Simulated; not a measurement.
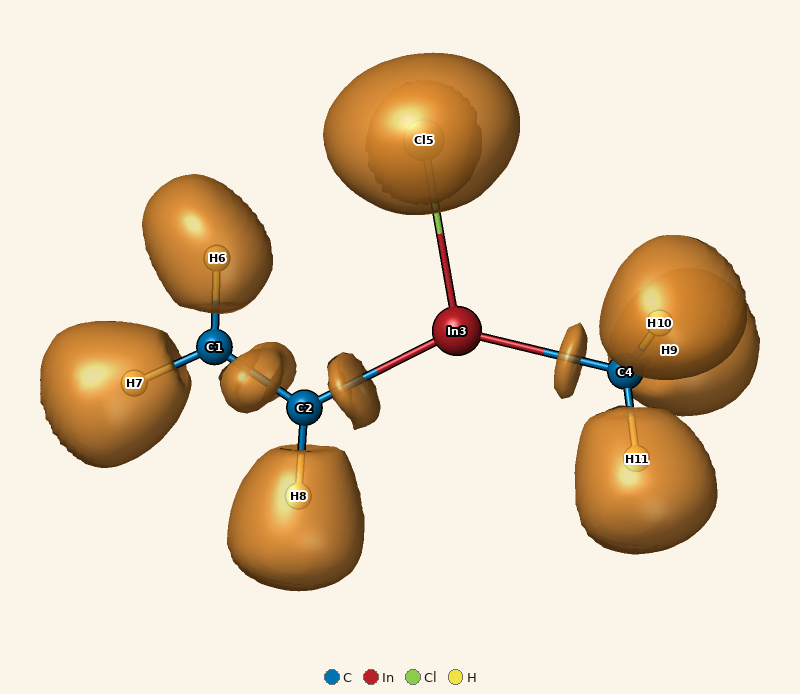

*C$_{3}$H$_{6}$ClIn. Isosurface of the electron localisation function at 0.8 (orange), seen at a tilt. Core shells and regions of very low density are left out.*

Core potentials replace the inner electrons of In.

Computed with an electronic-structure code, RKS PBE0-D4/def2-SVP.

```xyz
11

C     0.0301    2.5021    0.6071
C     0.3166    1.2498    0.9820
In   -0.1029   -0.3660   -0.3425
C     0.0469   -2.5017   -0.4260
Cl   -1.0430    0.5714   -2.3264
H    -0.4167    2.7237   -0.3696
H     0.2290    3.3631    1.2586
H     0.7633    1.0744    1.9684
H    -0.9545   -2.9311   -0.2727
H     0.4038   -2.7958   -1.4229
H     0.7275   -2.8899    0.3441
```

Q: What do the ELF domains correspond to?

A: The surface consists of one region between bonded C–C atoms (shared pairs), six regions around hydrogen nuclei, two lobes of the valence shell of C pointing towards In (polar bonds) and one region wrapped around Cl (its valence shell).

Values along some short contacts:
C–C (1.34 Å): the ELF peaks at about 0.95 between the atoms; a short, multiple covalent bond. C–In (2.13 Å): the ELF peaks at about 0.90 in the valence shell of C, 0.7 Å from its nucleus, and drops to about 0.20 between the two atoms.

The PBE0-D4/def2-SVP relaxation behind this (11 atoms in its input) took 65 s (wall time) on 2 threads of Intel Xeon Platinum 8488C (Sapphire Rapids), with a peak memory of 0.32 GiB. Launch command: `dft run input.yaml --threads 2 --pin off --max-ram 3072MiB --backend cpu --events-out ev --progress --plain --runs-dir out`. The host was shared, and the program was a development build.
